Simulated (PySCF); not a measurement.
# SnI⁺: changing the method, part 3 of 3

PySCF 2.14.0; each run moves one setting of the base script, with the edits that it forces. Earlier steps stand in the parts before.

## (5) Active space 6 electrons in 6 orbitals

Edit 3 changes active space: 6 electrons in 5 orbitals → 6 electrons in 6 orbitals.

Contents of input.py:

```python
from pyscf import gto, scf, mcscf

mol = gto.M(
    atom='Sn 0 0 0; I 0 0 2.898',
    basis='lanl2dz',
    ecp={'Sn': 'lanl2dz', 'I': 'lanl2dz'},
    charge=1,
    spin=0,
    verbose=4,
)
mf = scf.RHF(mol)
mf.kernel()
mc = mcscf.CASCI(mf, 6, 6)
mc.kernel()
mc.analyze()
mf.dip_moment()
print('orbital energies (hartree):', mf.mo_energy[..., max(0, mol.nelec[1]-3):mol.nelec[0]+3].round(4))
```

Command:

```
$ python input.py
```

What it wrote:

```text
PySCF version 2.14.0

[INPUT] verbose = 4
[INPUT] num. atoms = 2
[INPUT] num. electrons = 10
[INPUT] charge = 1
[INPUT] spin (= nelec alpha-beta = 2S) = 0
[INPUT] symmetry False subgroup None
[INPUT] Mole.unit = angstrom
[INPUT] Symbol           X                Y                Z      unit          X                Y                Z       unit  Magmom
[INPUT]  1 Sn     0.000000000000   0.000000000000   0.000000000000 AA    0.000000000000   0.000000000000   0.000000000000 Bohr   0.0
[INPUT]  2 I      0.000000000000   0.000000000000   2.898000000000 AA    0.000000000000   0.000000000000   5.476426308990 Bohr   0.0

nuclear repulsion = 5.11282329391304
number of shells = 8
number of NR pGTOs = 24
number of NR cGTOs = 16
basis = lanl2dz
ecp = {'Sn': 'lanl2dz', 'I': 'lanl2dz'}

******** <class 'pyscf.scf.hf.RHF'> ********
method = RHF
initial guess = minao
damping factor = 0
level_shift factor = 0
DIIS = <class 'pyscf.scf.diis.CDIIS'>
diis_start_cycle = 1
diis_space = 8
diis_damp = 0
SCF conv_tol = 1e-09
SCF conv_tol_grad = None
SCF max_cycles = 50
direct_scf = True
direct_scf_tol = 1e-13
Set gradient conv threshold to 3.16228e-05
Initial guess from minao.
init E= -3.80043895289039
  HOMO = -0.124145293299201  LUMO = 0.0512134908166027  gap/eV = 4.77176
cycle= 1 E= -14.1107387951589  delta_E= -10.3  |g|= 0.465  |ddm|= 4.15
  HOMO = -0.491138665361866  LUMO = -0.304152666481752  gap/eV = 5.08815
cycle= 2 E= -14.160194347499  delta_E= -0.0495  |g|= 0.15  |ddm|= 0.723
  HOMO = -0.57300986655408  LUMO = -0.247397078405244  gap/eV = 8.86038
cycle= 3 E= -14.1722439038014  delta_E= -0.012  |g|= 0.0534  |ddm|= 0.291
  HOMO = -0.548493148226605  LUMO = -0.254282372852889  gap/eV = 8.00588
cycle= 4 E= -14.1742946729207  delta_E= -0.00205  |g|= 0.00828  |ddm|= 0.0873
  HOMO = -0.550578730182855  LUMO = -0.252428561506341  gap/eV = 8.11308
cycle= 5 E= -14.1744912299819  delta_E= -0.000197  |g|= 0.00298  |ddm|= 0.0369
  HOMO = -0.550348743698289  LUMO = -0.252311283821748  gap/eV = 8.11001
cycle= 6 E= -14.1745236443752  delta_E= -3.24e-05  |g|= 0.000268  |ddm|= 0.0215
  HOMO = -0.550468130519034  LUMO = -0.252313786885163  gap/eV = 8.11319
cycle= 7 E= -14.1745237162394  delta_E= -7.19e-08  |g|= 2.06e-05  |ddm|= 0.000893
  HOMO = -0.550476216588284  LUMO = -0.252303200310286  gap/eV = 8.11370
cycle= 8 E= -14.1745237166722  delta_E= -4.33e-10  |g|= 2.07e-06  |ddm|= 8.04e-05
  HOMO = -0.550476507163798  LUMO = -0.252303456161854  gap/eV = 8.11370
Extra cycle  E= -14.1745237166762  delta_E= -4.04e-12  |g|= 1.08e-06  |ddm|= 5.78e-06
converged SCF energy = -14.1745237166762

******** <class 'pyscf.mcscf.casci.CASCI'> ********
CAS (3e+3e, 6o), ncore = 2, nvir = 8
natorb = False
canonicalization = True
sorting_mo_energy = False
******** <class 'pyscf.fci.direct_spin1.FCISolver'> ********
max. cycles = 200
conv_tol = 1e-08
davidson only = False
linear dependence = 1e-12
level shift = 0.001
max iter space = 12
nroots = 1
pspace_size = 400
spin = None
Density matrix diagonal elements [1.93308117 1.94728669 1.94728669 0.05390765 0.05390765 0.06453014]
CASCI converged
CASCI E = -14.2060218982905  E(CI) = -7.75088376324145  S^2 = 0.0000000
Natural occ [1.95632404 1.95632404 1.93732878 0.06028254 0.0448703  0.0448703 ]
Natural orbital (expansion on meta-Lowdin AOs) in CAS space
               #1        #2        #3        #4        #5
0 Sn 5s          0.00000   0.00000   0.23232   0.11959  -0.00000
0 Sn 6s          0.00000   0.00000   0.18005   0.08149  -0.00000
0 Sn 5px         0.00721   0.30209  -0.00000   0.00000   0.09654
0 Sn 5py         0.30209  -0.00721  -0.00000   0.00000   0.87043
0 Sn 5pz        -0.00000  -0.00000  -0.55855   0.72125  -0.00000
0 Sn 6px         0.00324   0.13553  -0.00000   0.00000   0.03873
0 Sn 6py         0.13553  -0.00324  -0.00000   0.00000   0.34922
0 Sn 6pz        -0.00000  -0.00000  -0.08076   0.35660  -0.00000
1 I 5s           0.00000   0.00000   0.12498  -0.14431   0.00000
1 I 6s           0.00000   0.00000   0.08396  -0.06571   0.00000
1 I 5px          0.02109   0.88311  -0.00000  -0.00000  -0.03441
1 I 5py          0.88311  -0.02109  -0.00000  -0.00000  -0.31027
1 I 5pz          0.00000   0.00000   0.72840   0.49962  -0.00000
1 I 6px          0.00792   0.33153  -0.00000  -0.00000  -0.01214
1 I 6py          0.33153  -0.00792  -0.00000  -0.00000  -0.10942
1 I 6pz          0.00000   0.00000   0.20462   0.23862  -0.00000
               #6
0 Sn 5s         -0.00000
0 Sn 6s         -0.00000
0 Sn 5px         0.87043
0 Sn 5py        -0.09654
0 Sn 5pz        -0.00000
0 Sn 6px         0.34922
0 Sn 6py        -0.03873
0 Sn 6pz        -0.00000
1 I 5s           0.00000
1 I 6s           0.00000
1 I 5px         -0.31027
1 I 5py          0.03441
1 I 5pz         -0.00000
1 I 6px         -0.10942
1 I 6py          0.01214
1 I 6pz         -0.00000
<mo_coeff-mcscf|mo_coeff-hf>  1      1        0.99938996
<mo_coeff-mcscf|mo_coeff-hf>  2      2        0.99938996
<mo_coeff-mcscf|mo_coeff-hf>  3      3        1.00000000
<mo_coeff-mcscf|mo_coeff-hf>  4      4        1.00000000
<mo_coeff-mcscf|mo_coeff-hf>  5      5        1.00000000
<mo_coeff-mcscf|mo_coeff-hf>  6      6        1.00000000
<mo_coeff-mcscf|mo_coeff-hf>  7      7        1.00000000
<mo_coeff-mcscf|mo_coeff-hf>  8      8        1.00000000
<mo_coeff-mcscf|mo_coeff-hf>  9      9        0.99994397
<mo_coeff-mcscf|mo_coeff-hf>  10     10       0.94421316
<mo_coeff-mcscf|mo_coeff-hf>  11     11       0.94421316
<mo_coeff-mcscf|mo_coeff-hf>  12     13       0.99860075
<mo_coeff-mcscf|mo_coeff-hf>  13     12       0.99860075
<mo_coeff-mcscf|mo_coeff-hf>  14     14       0.99994396
<mo_coeff-mcscf|mo_coeff-hf>  15     15       0.99995443
<mo_coeff-mcscf|mo_coeff-hf>  16     16       0.99995458
** Largest CI components **
  [alpha occ-orbitals] [beta occ-orbitals]            CI coefficient
  [0 1 2]              [0 1 2]                         0.948292294707
  [1 2 5]              [1 2 5]                        -0.113642218476
 ** Mulliken pop on meta-lowdin orthogonal AOs  **
 ** Mulliken pop  **
pop of  0 Sn 5s           1.39077
pop of  0 Sn 6s           0.56228
pop of  0 Sn 5px          0.21305
pop of  0 Sn 5py          0.21305
pop of  0 Sn 5pz          0.71966
pop of  0 Sn 6px          0.04149
pop of  0 Sn 6py          0.04149
pop of  0 Sn 6pz          0.03640
pop of  1 I 5s            1.68828
pop of  1 I 6s            0.26244
pop of  1 I 5px           1.53095
pop of  1 I 5py           1.53095
pop of  1 I 5pz           1.21776
pop of  1 I 6px           0.21570
pop of  1 I 6py           0.21570
pop of  1 I 6pz           0.12002
 ** Mulliken atomic charges  **
charge of    0Sn =      0.78179
charge of    1I =      0.21821
Mulliken spin population analysis on meta-Lowdin AOs:
 ** Mulliken pop on meta-lowdin orthogonal AOs  **
 ** Mulliken pop  **
pop of  0 Sn 5s           0.00000
pop of  0 Sn 6s          -0.00000
pop of  0 Sn 5px          0.00000
pop of  0 Sn 5py         -0.00000
pop of  0 Sn 5pz         -0.00000
pop of  0 Sn 6px          0.00000
pop of  0 Sn 6py         -0.00000
pop of  0 Sn 6pz         -0.00000
pop of  1 I 5s            0.00000
pop of  1 I 6s           -0.00000
pop of  1 I 5px          -0.00000
pop of  1 I 5py           0.00000
pop of  1 I 5pz           0.00000
pop of  1 I 6px          -0.00000
pop of  1 I 6py           0.00000
pop of  1 I 6pz           0.00000
 ** Mulliken atomic charges  **
charge of    0Sn =      4.00000
charge of    1I =      7.00000
spop of 0 Sn 5s         0.00000
spop of 0 Sn 6s        -0.00000
spop of 0 Sn 5px        0.00000
spop of 0 Sn 5py       -0.00000
spop of 0 Sn 5pz       -0.00000
spop of 0 Sn 6px        0.00000
spop of 0 Sn 6py       -0.00000
spop of 0 Sn 6pz       -0.00000
spop of 1 I 5s          0.00000
spop of 1 I 6s         -0.00000
spop of 1 I 5px        -0.00000
spop of 1 I 5py         0.00000
spop of 1 I 5pz         0.00000
spop of 1 I 6px        -0.00000
spop of 1 I 6py         0.00000
spop of 1 I 6pz         0.00000
Mulliken atomic spins:
spin of  0Sn =     -0.00000
spin of  1I =      0.00000

WARN: System has nonzero charge 1; the dipole moment is origin-dependent.
Location of origin: [0. 0. 0.]

Dipole moment(X, Y, Z, Debye): -0.00000,  0.00000, -0.69648
orbital energies (hartree): [-0.5634 -0.5505 -0.5505 -0.2523 -0.2523 -0.178 ]
```

It took 0.83 s on 1 thread, shared host.

This run: E(SCF) = -14.174524 Eh (no change), 8 cycles, E(CAS) − E(SCF) = -0.03150 Eh.

Natural occupations of the active orbitals: 1.96, 1.96, 1.94, 0.06, 0.04, 0.04. All lie within 0.1 of a whole number.

## (6) SCF alone

Edit 4 changes step after the SCF: casci → none.

Contents of input.py:

```python
from pyscf import gto, scf

mol = gto.M(
    atom='Sn 0 0 0; I 0 0 2.898',
    basis='lanl2dz',
    ecp={'Sn': 'lanl2dz', 'I': 'lanl2dz'},
    charge=1,
    spin=0,
    verbose=4,
)
mf = scf.RHF(mol)
mf.kernel()
mf.dip_moment()
print('orbital energies (hartree):', mf.mo_energy[..., max(0, mol.nelec[1]-3):mol.nelec[0]+3].round(4))
```

Command:

```
$ python input.py
```

What it wrote:

```text
PySCF version 2.14.0

[INPUT] verbose = 4
[INPUT] num. atoms = 2
[INPUT] num. electrons = 10
[INPUT] charge = 1
[INPUT] spin (= nelec alpha-beta = 2S) = 0
[INPUT] symmetry False subgroup None
[INPUT] Mole.unit = angstrom
[INPUT] Symbol           X                Y                Z      unit          X                Y                Z       unit  Magmom
[INPUT]  1 Sn     0.000000000000   0.000000000000   0.000000000000 AA    0.000000000000   0.000000000000   0.000000000000 Bohr   0.0
[INPUT]  2 I      0.000000000000   0.000000000000   2.898000000000 AA    0.000000000000   0.000000000000   5.476426308990 Bohr   0.0

nuclear repulsion = 5.11282329391304
number of shells = 8
number of NR pGTOs = 24
number of NR cGTOs = 16
basis = lanl2dz
ecp = {'Sn': 'lanl2dz', 'I': 'lanl2dz'}

******** <class 'pyscf.scf.hf.RHF'> ********
method = RHF
initial guess = minao
damping factor = 0
level_shift factor = 0
DIIS = <class 'pyscf.scf.diis.CDIIS'>
diis_start_cycle = 1
diis_space = 8
diis_damp = 0
SCF conv_tol = 1e-09
SCF conv_tol_grad = None
SCF max_cycles = 50
direct_scf = True
direct_scf_tol = 1e-13
Set gradient conv threshold to 3.16228e-05
Initial guess from minao.
init E= -3.80043895289039
  HOMO = -0.124145293299201  LUMO = 0.0512134908166027  gap/eV = 4.77176
cycle= 1 E= -14.1107387951589  delta_E= -10.3  |g|= 0.465  |ddm|= 4.15
  HOMO = -0.491138665361866  LUMO = -0.304152666481752  gap/eV = 5.08815
cycle= 2 E= -14.160194347499  delta_E= -0.0495  |g|= 0.15  |ddm|= 0.723
  HOMO = -0.57300986655408  LUMO = -0.247397078405244  gap/eV = 8.86038
cycle= 3 E= -14.1722439038014  delta_E= -0.012  |g|= 0.0534  |ddm|= 0.291
  HOMO = -0.548493148226605  LUMO = -0.254282372852889  gap/eV = 8.00588
cycle= 4 E= -14.1742946729207  delta_E= -0.00205  |g|= 0.00828  |ddm|= 0.0873
  HOMO = -0.550578730182855  LUMO = -0.252428561506341  gap/eV = 8.11308
cycle= 5 E= -14.1744912299819  delta_E= -0.000197  |g|= 0.00298  |ddm|= 0.0369
  HOMO = -0.550348743698289  LUMO = -0.252311283821748  gap/eV = 8.11001
cycle= 6 E= -14.1745236443752  delta_E= -3.24e-05  |g|= 0.000268  |ddm|= 0.0215
  HOMO = -0.550468130519034  LUMO = -0.252313786885163  gap/eV = 8.11319
cycle= 7 E= -14.1745237162394  delta_E= -7.19e-08  |g|= 2.06e-05  |ddm|= 0.000893
  HOMO = -0.550476216588284  LUMO = -0.252303200310286  gap/eV = 8.11370
cycle= 8 E= -14.1745237166722  delta_E= -4.33e-10  |g|= 2.07e-06  |ddm|= 8.04e-05
  HOMO = -0.550476507163798  LUMO = -0.252303456161854  gap/eV = 8.11370
Extra cycle  E= -14.1745237166762  delta_E= -4.04e-12  |g|= 1.08e-06  |ddm|= 5.78e-06
converged SCF energy = -14.1745237166762

WARN: System has nonzero charge 1; the dipole moment is origin-dependent.
Location of origin: [0. 0. 0.]

Dipole moment(X, Y, Z, Debye): -0.00000,  0.00000, -0.69648
orbital energies (hartree): [-0.5634 -0.5505 -0.5505 -0.2523 -0.2523 -0.178 ]
```

Run time: 0.53 s. Hardware: 1 thread, shared host.

Outcome: E(SCF) = -14.174524 Eh (no change), 8 cycles.

## (7) Comparison

This closing draws on all 3 parts.

```tsv
run	E(SCF) (hartree)	from base (eV)	cycles	gap (eV)	after the SCF
base	-14.174524	0	8	8.11	CASCI correlation -0.178 eV
geometry optimisation	-14.174524	0.0000	8	8.11	bond 2.680 Å, -0.199 eV
population analysis	-14.174524	0.0000	8	8.11	n/a
active space 6 electrons in 6 orbitals	-14.174524	0.0000	8	8.11	CASCI correlation -0.857 eV
SCF alone	-14.174524	0.0000	8	8.11	n/a
```

SCF columns refer to the geometry typed in the script.

Wall time on 1 thread, shared host, start-up included: base 0.76 s; geometry optimisation 1.3 s; population analysis 0.51 s; active space 6 electrons in 6 orbitals 0.83 s; SCF alone 0.53 s.

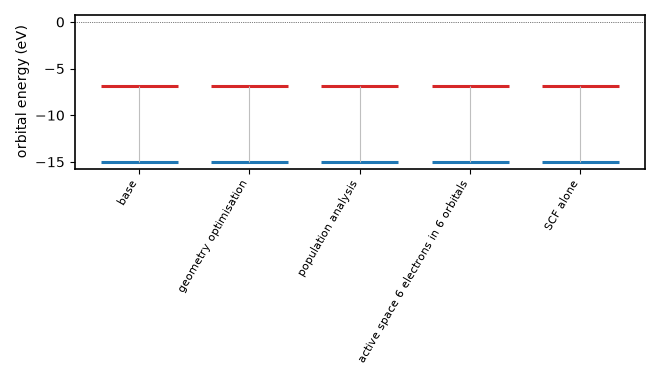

Frontier levels by run: filled blue, empty red.

**Reading.** Total energies from different bases, Hamiltonians or methods carry different errors, so properties are taken as differences within one set-up.
